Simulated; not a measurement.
# Molecular dynamics, with input and output: GeH$_{3}$ClO (part 1 of 4)

System: GeH$_{3}$ClO.
Method: RKS PBE/def2-SVP.

It belongs to a series of runs on one base structure; here: dynamics from the highest image of the converged band. Figures and captions count atoms from 1; the log counts them from 0 in places.

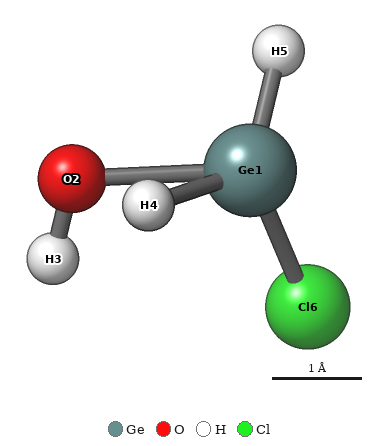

Fig. 1: The structure as given in the input (ball-and-stick view, seen at a tilt; atoms are numbered from 1 in the order of the input). Sticks mark near contacts.

### Summary

| quantity | value |
| --- | --- |
| outcome | finished |
| mean temperature over the second half | 2024 K |
| trajectory | 200 steps, 100 fs |
| ensemble | nve |
| temperature in the input | 300.0 K |
| time step | 0.5 fs |
| potential energy (last step) | −71109.1551 eV |
| mean-field energy (last step) | −71109.1551 eV |
| largest force (length of the vector) (last step) | 1.278 eV/Å |
| hardware | 1 thread of Intel Xeon (Granite Rapids), 32 GiB of memory available, shared host |
| wall time | 3.3 min |
| peak memory | 0.15 GiB |

### Remarks

So short a trajectory is not equilibrated.

### Input
```yaml
crystal:
  periodic: [false, false, false]
  atoms:
    - { symbol: Ge, position_ang: [0.203434, 0.09831, -0.345751] }
    - { symbol: O, position_ang: [0.710048, 0.194109, 1.60997] }
    - { symbol: H, position_ang: [0.612054, -0.718314, 1.96158] }
    - { symbol: H, position_ang: [1.603258, -0.043032, 0.463321] }
    - { symbol: H, position_ang: [-0.773256, 1.313358, -0.520583] }
    - { symbol: Cl, position_ang: [-1.097939, -1.672531, -0.465236] }
basis:
  gaussian: { orbitals: def2-SVP }
hamiltonian:
  xc: pbe
md:
  timestep: 0.5
  n_steps: 200
  ensemble: nve
  temperature: 300.0
  initial_velocities: maxwell_boltzmann
  seed: 5259
```

Launch command:
```bash
dft run input.yaml --threads 1 --pin off --max-ram 2048MiB --backend cpu --events-out ev --progress --plain --runs-dir out
```

### Log
```
Engine: dft, x86_64-unknown-linux-gnu
Functional definition: PBE
  parameter kappa = 0.804
  parameter beta = 0.06672455060314922
  exchange = pbe_x(kappa = kappa, mu = beta*pi^2/3)
  correlation = pbe_c(beta = beta)
863 factors; their error is unknown
mean field evaluation 1: about -71100.6250 eV, gradient 6.1e1 eV
mean field evaluation 2: about -70991.1043 eV, gradient 1.9e2 eV
mean field evaluation 4: about -71105.9146 eV, gradient 2.5e1 eV
mean field evaluation 8: about -71107.6125 eV, gradient 1.4e-1 eV
mean field evaluation 16: about -71107.5588 eV, gradient 3.2e-4 eV
mean field -71107.55876993 eV, -2613.1545863606 hartree, gradient 4.3e-5 eV, S^2 0.000000; 0 other end points of the search recorded, 0 dependent functions left out
the calculation of the forces begins
reference -71107.55879898 eV, -2613.1545874281 hartree; 30, 30 occupied and 49, 49 virtual orbitals, 863 factors
md step     0: t =     0.00 fs  T =   300.0 K  F+E_penalty+E_count = -71107.55876993 eV  E_kin = 0.155112 eV  conserved = -71107.40365794 eV  (26 SCF iters)
these checks for a lower state are left out or cut short: starts, cluster_reference, orbital_swaps, neighbouring_geometries, increment
863 factors; their error is unknown
mean field -71107.55819107 eV, -2613.1545650879 hartree, gradient 2.2e-5 eV, S^2 0.000000; 0 other end points of the search recorded, 0 dependent functions left out
the calculation of the forces begins
reference -71107.55822006 eV, -2613.1545661532 hartree; 30, 30 occupied and 49, 49 virtual orbitals, 863 factors
md step     1: t =     0.50 fs  T =   298.9 K  F+E_penalty+E_count = -71107.55819107 eV  E_kin = 0.154545 eV  conserved = -71107.40364646 eV  (29 SCF iters)
[... from here on the SCF iterations and repeated set-up lines of each step are left out, up to the last step ...]
md step     2: t =     1.00 fs  T =   296.0 K  F+E_penalty+E_count = -71107.55664550 eV  E_kin = 0.153035 eV  conserved = -71107.40361017 eV  (29 SCF iters)
md step     3: t =     1.50 fs  T =   292.3 K  F+E_penalty+E_count = -71107.55469098 eV  E_kin = 0.151129 eV  conserved = -71107.40356163 eV  (28 SCF iters)
md step     4: t =     2.00 fs  T =   289.3 K  F+E_penalty+E_count = -71107.55309386 eV  E_kin = 0.149581 eV  conserved = -71107.40351267 eV  (28 SCF iters)
md step     5: t =     2.50 fs  T =   288.5 K  F+E_penalty+E_count = -71107.55262981 eV  E_kin = 0.149156 eV  conserved = -71107.40347382 eV  (27 SCF iters)
md step     6: t =     3.00 fs  T =   291.0 K  F+E_penalty+E_count = -71107.55392234 eV  E_kin = 0.150475 eV  conserved = -71107.40344781 eV  (27 SCF iters)
md step     7: t =     3.50 fs  T =   297.8 K  F+E_penalty+E_count = -71107.55739879 eV  E_kin = 0.153969 eV  conserved = -71107.40342950 eV  (28 SCF iters)
md step     8: t =     4.00 fs  T =   309.4 K  F+E_penalty+E_count = -71107.56336602 eV  E_kin = 0.159954 eV  conserved = -71107.40341161 eV  (27 SCF iters)
md step     9: t =     4.50 fs  T =   326.4 K  F+E_penalty+E_count = -71107.57213530 eV  E_kin = 0.168748 eV  conserved = -71107.40338704 eV  (28 SCF iters)
md step    10: t =     5.00 fs  T =   349.6 K  F+E_penalty+E_count = -71107.58412353 eV  E_kin = 0.180768 eV  conserved = -71107.40335550 eV  (28 SCF iters)
md step    11: t =     5.50 fs  T =   380.1 K  F+E_penalty+E_count = -71107.59986673 eV  E_kin = 0.196545 eV  conserved = -71107.40332144 eV  (26 SCF iters)
md step    12: t =     6.00 fs  T =   419.0 K  F+E_penalty+E_count = -71107.61995484 eV  E_kin = 0.216663 eV  conserved = -71107.40329186 eV  (27 SCF iters)
md step    13: t =     6.50 fs  T =   467.4 K  F+E_penalty+E_count = -71107.64492692 eV  E_kin = 0.241654 eV  conserved = -71107.40327266 eV  (27 SCF iters)
md step    14: t =     7.00 fs  T =   525.9 K  F+E_penalty+E_count = -71107.67518132 eV  E_kin = 0.271915 eV  conserved = -71107.40326615 eV  (27 SCF iters)
md step    15: t =     7.50 fs  T =   595.1 K  F+E_penalty+E_count = -71107.71094181 eV  E_kin = 0.307672 eV  conserved = -71107.40327000 eV  (28 SCF iters)
md step    16: t =     8.00 fs  T =   675.0 K  F+E_penalty+E_count = -71107.75229736 eV  E_kin = 0.349019 eV  conserved = -71107.40327787 eV  (28 SCF iters)
md step    17: t =     8.50 fs  T =   765.9 K  F+E_penalty+E_count = -71107.79930630 eV  E_kin = 0.396025 eV  conserved = -71107.40328165 eV  (25 SCF iters)
md step    18: t =     9.00 fs  T =   868.1 K  F+E_penalty+E_count = -71107.85213000 eV  E_kin = 0.448856 eV  conserved = -71107.40327443 eV  (25 SCF iters)
md step    19: t =     9.50 fs  T =   982.3 K  F+E_penalty+E_count = -71107.91114137 eV  E_kin = 0.507886 eV  conserved = -71107.40325549 eV  (27 SCF iters)
md step    20: t =    10.00 fs  T =  1109.6 K  F+E_penalty+E_count = -71107.97694019 eV  E_kin = 0.573707 eV  conserved = -71107.40323318 eV  (25 SCF iters)
md step    21: t =    10.50 fs  T =  1251.4 K  F+E_penalty+E_count = -71108.05022723 eV  E_kin = 0.647002 eV  conserved = -71107.40322556 eV  (24 SCF iters)
md step    22: t =    11.00 fs  T =  1408.6 K  F+E_penalty+E_count = -71108.13153489 eV  E_kin = 0.728279 eV  conserved = -71107.40325548 eV  (25 SCF iters)
md step    23: t =    11.50 fs  T =  1581.2 K  F+E_penalty+E_count = -71108.22088946 eV  E_kin = 0.817548 eV  conserved = -71107.40334134 eV  (25 SCF iters)
md step    24: t =    12.00 fs  T =  1767.8 K  F+E_penalty+E_count = -71108.31753672 eV  E_kin = 0.914046 eV  conserved = -71107.40349042 eV  (23 SCF iters)
md step    25: t =    12.50 fs  T =  1965.3 K  F+E_penalty+E_count = -71108.41984247 eV  E_kin = 1.016153 eV  conserved = -71107.40368974 eV  (23 SCF iters)
md step    26: t =    13.00 fs  T =  2169.1 K  F+E_penalty+E_count = -71108.52543823 eV  E_kin = 1.121521 eV  conserved = -71107.40391743 eV  (24 SCF iters)
md step    27: t =    13.50 fs  T =  2373.9 K  F+E_penalty+E_count = -71108.63153410 eV  E_kin = 1.227387 eV  conserved = -71107.40414689 eV  (25 SCF iters)
md step    28: t =    14.00 fs  T =  2574.1 K  F+E_penalty+E_count = -71108.73528516 eV  E_kin = 1.330927 eV  conserved = -71107.40435785 eV  (24 SCF iters)
md step    29: t =    14.50 fs  T =  2764.9 K  F+E_penalty+E_count = -71108.83407748 eV  E_kin = 1.429539 eV  conserved = -71107.40453824 eV  (24 SCF iters)
md step    30: t =    15.00 fs  T =  2941.7 K  F+E_penalty+E_count = -71108.92568241 eV  E_kin = 1.520995 eV  conserved = -71107.40468726 eV  (24 SCF iters)
md step    31: t =    15.50 fs  T =  3101.2 K  F+E_penalty+E_count = -71109.00826838 eV  E_kin = 1.603459 eV  conserved = -71107.40480904 eV  (24 SCF iters)
md step    32: t =    16.00 fs  T =  3240.4 K  F+E_penalty+E_count = -71109.08034516 eV  E_kin = 1.675438 eV  conserved = -71107.40490682 eV  (24 SCF iters)
md step    33: t =    16.50 fs  T =  3357.0 K  F+E_penalty+E_count = -71109.14071084 eV  E_kin = 1.735727 eV  conserved = -71107.40498353 eV  (24 SCF iters)
md step    34: t =    17.00 fs  T =  3449.2 K  F+E_penalty+E_count = -71109.18842512 eV  E_kin = 1.783387 eV  conserved = -71107.40503806 eV  (24 SCF iters)
md step    35: t =    17.50 fs  T =  3515.7 K  F+E_penalty+E_count = -71109.22284172 eV  E_kin = 1.817777 eV  conserved = -71107.40506460 eV  (24 SCF iters)
md step    36: t =    18.00 fs  T =  3556.1 K  F+E_penalty+E_count = -71109.24369047 eV  E_kin = 1.838630 eV  conserved = -71107.40506039 eV  (24 SCF iters)
md step    37: t =    18.50 fs  T =  3570.6 K  F+E_penalty+E_count = -71109.25114898 eV  E_kin = 1.846126 eV  conserved = -71107.40502273 eV  (24 SCF iters)
md step    38: t =    19.00 fs  T =  3560.5 K  F+E_penalty+E_count = -71109.24587580 eV  E_kin = 1.840918 eV  conserved = -71107.40495746 eV  (24 SCF iters)
md step    39: t =    19.50 fs  T =  3527.9 K  F+E_penalty+E_count = -71109.22893326 eV  E_kin = 1.824059 eV  conserved = -71107.40487460 eV  (24 SCF iters)
md step    40: t =    20.00 fs  T =  3475.2 K  F+E_penalty+E_count = -71109.20162139 eV  E_kin = 1.796832 eV  conserved = -71107.40478904 eV  (25 SCF iters)
md step    41: t =    20.50 fs  T =  3405.0 K  F+E_penalty+E_count = -71109.16525877 eV  E_kin = 1.760547 eV  conserved = -71107.40471214 eV  (24 SCF iters)
md step    42: t =    21.00 fs  T =  3319.6 K  F+E_penalty+E_count = -71109.12101032 eV  E_kin = 1.716363 eV  conserved = -71107.40464692 eV  (26 SCF iters)
md step    43: t =    21.50 fs  T =  3220.7 K  F+E_penalty+E_count = -71109.06984033 eV  E_kin = 1.665252 eV  conserved = -71107.40458841 eV  (24 SCF iters)
md step    44: t =    22.00 fs  T =  3110.1 K  F+E_penalty+E_count = -71109.01259508 eV  E_kin = 1.608069 eV  conserved = -71107.40452588 eV  (24 SCF iters)
md step    45: t =    22.50 fs  T =  2989.5 K  F+E_penalty+E_count = -71108.95016676 eV  E_kin = 1.545716 eV  conserved = -71107.40445088 eV  (24 SCF iters)
md step    46: t =    23.00 fs  T =  2861.0 K  F+E_penalty+E_count = -71108.88363318 eV  E_kin = 1.479273 eV  conserved = -71107.40436049 eV  (25 SCF iters)
md step    47: t =    23.50 fs  T =  2727.1 K  F+E_penalty+E_count = -71108.81430089 eV  E_kin = 1.410042 eV  conserved = -71107.40425896 eV  (25 SCF iters)
md step    48: t =    24.00 fs  T =  2590.7 K  F+E_penalty+E_count = -71108.74363945 eV  E_kin = 1.339484 eV  conserved = -71107.40415590 eV  (25 SCF iters)
md step    49: t =    24.50 fs  T =  2454.5 K  F+E_penalty+E_count = -71108.67313805 eV  E_kin = 1.269076 eV  conserved = -71107.40406234 eV  (26 SCF iters)
md step    50: t =    25.00 fs  T =  2321.2 K  F+E_penalty+E_count = -71108.60413845 eV  E_kin = 1.200152 eV  conserved = -71107.40398667 eV  (25 SCF iters)
md step    51: t =    25.50 fs  T =  2192.8 K  F+E_penalty+E_count = -71108.53770684 eV  E_kin = 1.133774 eV  conserved = -71107.40393236 eV  (25 SCF iters)
md step    52: t =    26.00 fs  T =  2070.8 K  F+E_penalty+E_count = -71108.47458187 eV  E_kin = 1.070684 eV  conserved = -71107.40389759 eV  (27 SCF iters)
md step    53: t =    26.50 fs  T =  1956.0 K  F+E_penalty+E_count = -71108.41520362 eV  E_kin = 1.011327 eV  conserved = -71107.40387664 eV  (27 SCF iters)
md step    54: t =    27.00 fs  T =  1848.9 K  F+E_penalty+E_count = -71108.35980544 eV  E_kin = 0.955942 eV  conserved = -71107.40386367 eV  (28 SCF iters)
md step    55: t =    27.50 fs  T =  1749.7 K  F+E_penalty+E_count = -71108.30852073 eV  E_kin = 0.904667 eV  conserved = -71107.40385422 eV  (27 SCF iters)
md step    56: t =    28.00 fs  T =  1658.7 K  F+E_penalty+E_count = -71108.26145314 eV  E_kin = 0.857604 eV  conserved = -71107.40384953 eV  (27 SCF iters)
md step    57: t =    28.50 fs  T =  1575.9 K  F+E_penalty+E_count = -71108.21866066 eV  E_kin = 0.814804 eV  conserved = -71107.40385652 eV  (25 SCF iters)
md step    58: t =    29.00 fs  T =  1501.2 K  F+E_penalty+E_count = -71108.18005379 eV  E_kin = 0.776170 eV  conserved = -71107.40388414 eV  (26 SCF iters)
md step    59: t =    29.50 fs  T =  1433.8 K  F+E_penalty+E_count = -71108.14526790 eV  E_kin = 0.741332 eV  conserved = -71107.40393626 eV  (25 SCF iters)
md step    60: t =    30.00 fs  T =  1372.4 K  F+E_penalty+E_count = -71108.11361446 eV  E_kin = 0.709611 eV  conserved = -71107.40400312 eV  (24 SCF iters)
md step    61: t =    30.50 fs  T =  1315.5 K  F+E_penalty+E_count = -71108.08421279 eV  E_kin = 0.680145 eV  conserved = -71107.40406759 eV  (24 SCF iters)
md step    62: t =    31.00 fs  T =  1261.4 K  F+E_penalty+E_count = -71108.05628350 eV  E_kin = 0.652182 eV  conserved = -71107.40410167 eV  (24 SCF iters)
md step    63: t =    31.50 fs  T =  1209.7 K  F+E_penalty+E_count = -71108.02954357 eV  E_kin = 0.625460 eV  conserved = -71107.40408364 eV  (26 SCF iters)
md step    64: t =    32.00 fs  T =  1161.5 K  F+E_penalty+E_count = -71108.00452234 eV  E_kin = 0.600517 eV  conserved = -71107.40400528 eV  (24 SCF iters)
md step    65: t =    32.50 fs  T =  1119.4 K  F+E_penalty+E_count = -71107.98266256 eV  E_kin = 0.578785 eV  conserved = -71107.40387714 eV  (24 SCF iters)
md step    66: t =    33.00 fs  T =  1087.7 K  F+E_penalty+E_count = -71107.96612958 eV  E_kin = 0.562401 eV  conserved = -71107.40372858 eV  (24 SCF iters)
md step    67: t =    33.50 fs  T =  1071.0 K  F+E_penalty+E_count = -71107.95734809 eV  E_kin = 0.553748 eV  conserved = -71107.40359975 eV  (24 SCF iters)
md step    68: t =    34.00 fs  T =  1073.1 K  F+E_penalty+E_count = -71107.95838559 eV  E_kin = 0.554859 eV  conserved = -71107.40352692 eV  (24 SCF iters)
md step    69: t =    34.50 fs  T =  1096.3 K  F+E_penalty+E_count = -71107.97038036 eV  E_kin = 0.566846 eV  conserved = -71107.40353425 eV  (24 SCF iters)
md step    70: t =    35.00 fs  T =  1140.3 K  F+E_penalty+E_count = -71107.99319848 eV  E_kin = 0.589577 eV  conserved = -71107.40362155 eV  (24 SCF iters)
md step    71: t =    35.50 fs  T =  1202.4 K  F+E_penalty+E_count = -71108.02546002 eV  E_kin = 0.621695 eV  conserved = -71107.40376469 eV  (24 SCF iters)
md step    72: t =    36.00 fs  T =  1278.4 K  F+E_penalty+E_count = -71108.06492037 eV  E_kin = 0.660995 eV  conserved = -71107.40392584 eV  (24 SCF iters)
md step    73: t =    36.50 fs  T =  1363.5 K  F+E_penalty+E_count = -71108.10905776 eV  E_kin = 0.704990 eV  conserved = -71107.40406815 eV  (24 SCF iters)
md step    74: t =    37.00 fs  T =  1453.4 K  F+E_penalty+E_count = -71108.15564645 eV  E_kin = 0.751478 eV  conserved = -71107.40416827 eV  (24 SCF iters)
md step    75: t =    37.50 fs  T =  1545.1 K  F+E_penalty+E_count = -71108.20312018 eV  E_kin = 0.798899 eV  conserved = -71107.40422119 eV  (24 SCF iters)
md step    76: t =    38.00 fs  T =  1637.0 K  F+E_penalty+E_count = -71108.25064496 eV  E_kin = 0.846406 eV  conserved = -71107.40423901 eV  (24 SCF iters)
md step    77: t =    38.50 fs  T =  1728.5 K  F+E_penalty+E_count = -71108.29794721 eV  E_kin = 0.893709 eV  conserved = -71107.40423871 eV  (24 SCF iters)
md step    78: t =    39.00 fs  T =  1819.6 K  F+E_penalty+E_count = -71108.34505347 eV  E_kin = 0.940818 eV  conserved = -71107.40423505 eV  (24 SCF iters)
md step    79: t =    39.50 fs  T =  1910.6 K  F+E_penalty+E_count = -71108.39207854 eV  E_kin = 0.987847 eV  conserved = -71107.40423190 eV  (24 SCF iters)
md step    80: t =    40.00 fs  T =  2001.6 K  F+E_penalty+E_count = -71108.43914022 eV  E_kin = 1.034911 eV  conserved = -71107.40422951 eV  (24 SCF iters)
md step    81: t =    40.50 fs  T =  2092.9 K  F+E_penalty+E_count = -71108.48635686 eV  E_kin = 1.082131 eV  conserved = -71107.40422559 eV  (24 SCF iters)
md step    82: t =    41.00 fs  T =  2184.8 K  F+E_penalty+E_count = -71108.53387463 eV  E_kin = 1.129653 eV  conserved = -71107.40422166 eV  (24 SCF iters)
md step    83: t =    41.50 fs  T =  2277.6 K  F+E_penalty+E_count = -71108.58185129 eV  E_kin = 1.177632 eV  conserved = -71107.40421972 eV  (24 SCF iters)
md step    84: t =    42.00 fs  T =  2371.5 K  F+E_penalty+E_count = -71108.63040398 eV  E_kin = 1.226177 eV  conserved = -71107.40422682 eV  (24 SCF iters)
md step    85: t =    42.50 fs  T =  2466.5 K  F+E_penalty+E_count = -71108.67952662 eV  E_kin = 1.275283 eV  conserved = -71107.40424392 eV  (26 SCF iters)
md step    86: t =    43.00 fs  T =  2562.3 K  F+E_penalty+E_count = -71108.72905403 eV  E_kin = 1.324786 eV  conserved = -71107.40426794 eV  (24 SCF iters)
md step    87: t =    43.50 fs  T =  2658.2 K  F+E_penalty+E_count = -71108.77869109 eV  E_kin = 1.374398 eV  conserved = -71107.40429266 eV  (24 SCF iters)
md step    88: t =    44.00 fs  T =  2753.7 K  F+E_penalty+E_count = -71108.82810482 eV  E_kin = 1.423797 eV  conserved = -71107.40430829 eV  (24 SCF iters)
md step    89: t =    44.50 fs  T =  2848.4 K  F+E_penalty+E_count = -71108.87705209 eV  E_kin = 1.472743 eV  conserved = -71107.40430896 eV  (24 SCF iters)
md step    90: t =    45.00 fs  T =  2942.1 K  F+E_penalty+E_count = -71108.92546395 eV  E_kin = 1.521168 eV  conserved = -71107.40429579 eV  (24 SCF iters)
md step    91: t =    45.50 fs  T =  3034.9 K  F+E_penalty+E_count = -71108.97342053 eV  E_kin = 1.569139 eV  conserved = -71107.40428110 eV  (24 SCF iters)
md step    92: t =    46.00 fs  T =  3126.8 K  F+E_penalty+E_count = -71109.02096440 eV  E_kin = 1.616677 eV  conserved = -71107.40428711 eV  (24 SCF iters)
md step    93: t =    46.50 fs  T =  3217.2 K  F+E_penalty+E_count = -71109.06776865 eV  E_kin = 1.663429 eV  conserved = -71107.40433979 eV  (24 SCF iters)
md step    94: t =    47.00 fs  T =  3304.0 K  F+E_penalty+E_count = -71109.11276002 eV  E_kin = 1.708304 eV  conserved = -71107.40445601 eV  (24 SCF iters)
md step    95: t =    47.50 fs  T =  3383.2 K  F+E_penalty+E_count = -71109.15387292 eV  E_kin = 1.749238 eV  conserved = -71107.40463534 eV  (24 SCF iters)
md step    96: t =    48.00 fs  T =  3448.9 K  F+E_penalty+E_count = -71109.18808631 eV  E_kin = 1.783235 eV  conserved = -71107.40485169 eV  (24 SCF iters)
md step    97: t =    48.50 fs  T =  3494.4 K  F+E_penalty+E_count = -71109.21181841 eV  E_kin = 1.806756 eV  conserved = -71107.40506218 eV  (24 SCF iters)
md step    98: t =    49.00 fs  T =  3513.0 K  F+E_penalty+E_count = -71109.22157784 eV  E_kin = 1.816357 eV  conserved = -71107.40522073 eV  (24 SCF iters)
md step    99: t =    49.50 fs  T =  3499.5 K  F+E_penalty+E_count = -71109.21467048 eV  E_kin = 1.809380 eV  conserved = -71107.40529023 eV  (24 SCF iters)
md step   100: t =    50.00 fs  T =  3451.4 K  F+E_penalty+E_count = -71109.18975757 eV  E_kin = 1.784506 eV  conserved = -71107.40525169 eV  (24 SCF iters)
md step   101: t =    50.50 fs  T =  3369.2 K  F+E_penalty+E_count = -71109.14713340 eV  E_kin = 1.742022 eV  conserved = -71107.40511181 eV  (24 SCF iters)
md step   102: t =    51.00 fs  T =  3256.6 K  F+E_penalty+E_count = -71109.08866096 eV  E_kin = 1.683771 eV  conserved = -71107.40489020 eV  (24 SCF iters)
md step   103: t =    51.50 fs  T =  3119.4 K  F+E_penalty+E_count = -71109.01745707 eV  E_kin = 1.612838 eV  conserved = -71107.40461873 eV  (24 SCF iters)
md step   104: t =    52.00 fs  T =  2965.1 K  F+E_penalty+E_count = -71108.93740917 eV  E_kin = 1.533074 eV  conserved = -71107.40433533 eV  (24 SCF iters)
md step   105: t =    52.50 fs  T =  2801.6 K  F+E_penalty+E_count = -71108.85261760 eV  E_kin = 1.448544 eV  conserved = -71107.40407327 eV  (24 SCF iters)
```
